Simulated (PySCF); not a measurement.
NMR shielding calculation, with input and output: GeH3Cl

The run: NMR shielding calculation of GeH3Cl (chlorogermane). Method and program: GIAO PBE0/3-21G NMR shielding, non-relativistic, gas phase (PySCF 2.14.0).

The geometry comes from this level: GFN2-xTB. Figures and captions count atoms from 1; the log counts them from 0 in places.

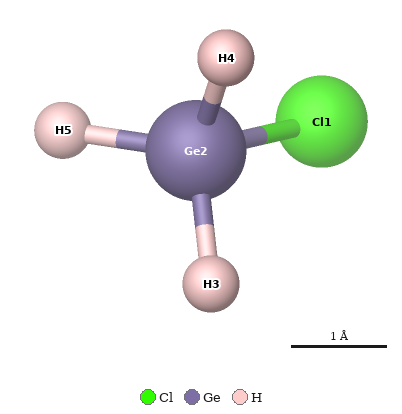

Fig. 1: The input geometry (ball-and-stick view, seen at a tilt; atoms are numbered from 1 in the order of the input). Sticks mark near contacts. Bond lengths as drawn: Cl–Ge 2.09 Å and Ge–H 1.50 Å.

## Input
```
{"job": {"kind": "nmr", "xc": "PBE0", "basis": "3-21G", "pop": false}, "charge": 0, "multiplicity": 1}
Cl     1.958124    -0.058132     0.107447
Ge    -0.122726     0.004327    -0.010616
H     -0.699419    -0.542118     1.261866
H     -0.557594     1.427212    -0.200826
H     -0.569764    -0.828437    -1.175056
```

The first line tells a small driver script what to run in PySCF; the rest is the geometry in Å.

Run as:
```bash
OMP_NUM_THREADS=1 python <driver script> task.json out
```

## Log
```
coarse grid: 21152 points
cycle   1  E = -2526.3058095675  dE = -2.034e+00  |g| = 1.955e-01  |ddm| = 1.784e+00
cycle   2  E = -2526.3069155782  dE = -1.106e-03  |g| = 2.024e-01  |ddm| = 6.090e-01
cycle   3  E = -2526.3195877624  dE = -1.267e-02  |g| = 4.157e-03  |ddm| = 2.963e-01
cycle   4  E = -2526.3195949553  dE = -7.193e-06  |g| = 1.054e-03  |ddm| = 9.813e-03
final grid: 40904 points
cycle   5  E = -2526.3195781695  dE = -3.367e-07  |g| = 6.128e-04  |ddm| = 2.824e-03
cycle   6  E = -2526.3195782537  dE = -8.415e-08  |g| = 4.127e-04  |ddm| = 1.572e-03
cycle   7  E = -2526.3195783100  dE = -5.634e-08  |g| = 5.342e-05  |ddm| = 6.417e-04
cycle   8  E = -2526.3195783109  dE = -9.240e-10  |g| = 2.036e-06  |ddm| = 7.808e-05
converged SCF energy = -2526.3195783109

GIAO shielding tensors (ppm)
atom      isotropic    diamagn.    paramagn.     s11        s22        s33       span
  0 Cl    1154.764    1141.319      13.445   1035.152   1214.548   1214.592    179.440
  1 Ge    1916.863    2736.840    -819.976   1860.575   1860.648   2029.367    168.792
  2 H       28.126      28.713      -0.587     21.124     23.662     39.593     18.469
  3 H       28.129      28.715      -0.586     21.125     23.663     39.597     18.472
  4 H       28.131      28.719      -0.587     21.126     23.665     39.603     18.478
```

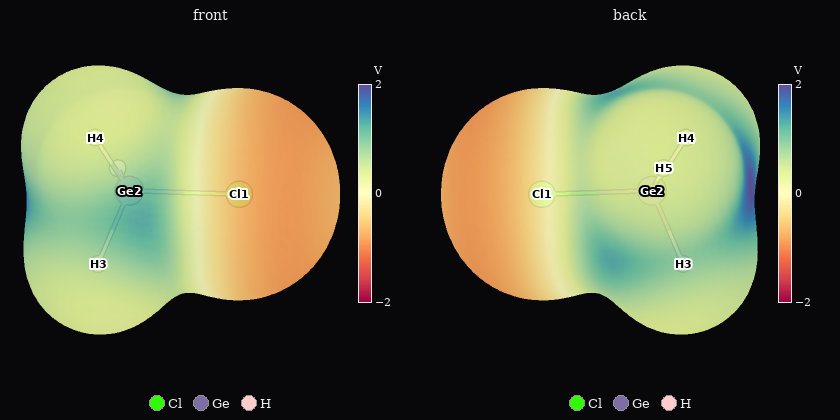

Fig. 2: The molecular electrostatic potential painted on the density surface at 0.002 e/bohr³, seen at a tilt and from behind; red is negative and blue positive.

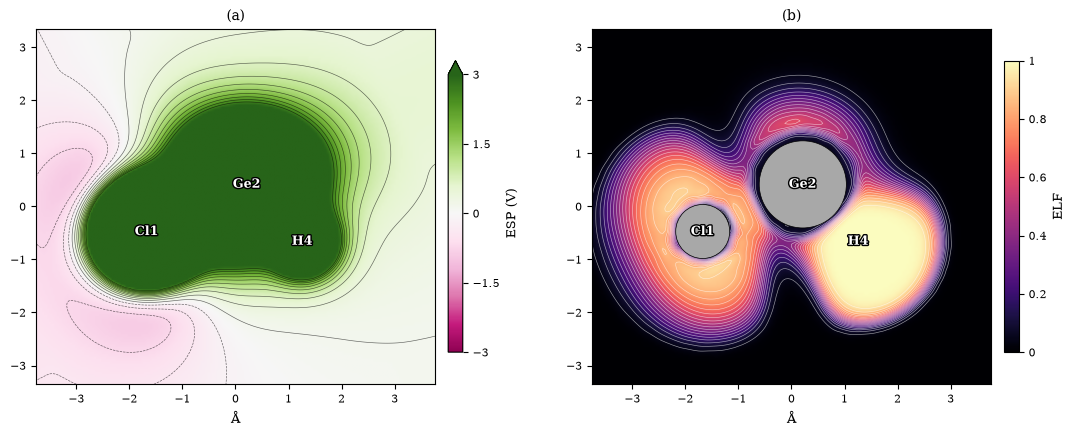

Fig. 3: (a) electrostatic potential; (b) electron localisation function on the plane of atoms Cl1, Ge2 and H4. Grey discs, where drawn, cover atomic cores. The section cuts through Cl, Ge and H sites. Ge–Cl (2.09 Å): the ELF peaks at about 0.85 in the valence shell of Cl, 0.8 Å from its nucleus, and is about 0.70 at the midpoint. Ge–H (1.50 Å): the ELF climbs to about 1 towards the hydrogen, as it does in any bond to H.

## Key numbers

```json
{"quantity": "outcome", "value": "converged"}
{"quantity": "total energy", "value": "−2526.319578 hartree"}
{"quantity": "HOMO", "value": "−8.85 eV"}
{"quantity": "LUMO", "value": "−0.12 eV"}
{"quantity": "dipole moment", "value": "2.53 D"}
{"quantity": "isotropic shielding, Cl", "value": "1154.8 ppm"}
{"quantity": "isotropic shielding, Ge", "value": "1916.9 ppm"}
{"quantity": "isotropic shielding, H", "value": "28.1 ppm"}
{"quantity": "hardware", "value": "1 CPU thread, shared host"}
{"quantity": "wall time", "value": "2.7 s"}
{"quantity": "peak memory", "value": "0.25 GiB"}
```

## Notes

Settings chosen away from the usual ones: PBE0/3-21G. Spin–orbit coupling is left out, which matters for the heavy atoms.

Hardware: one thread of Arm Neoverse V1. The machine was shared with other jobs.
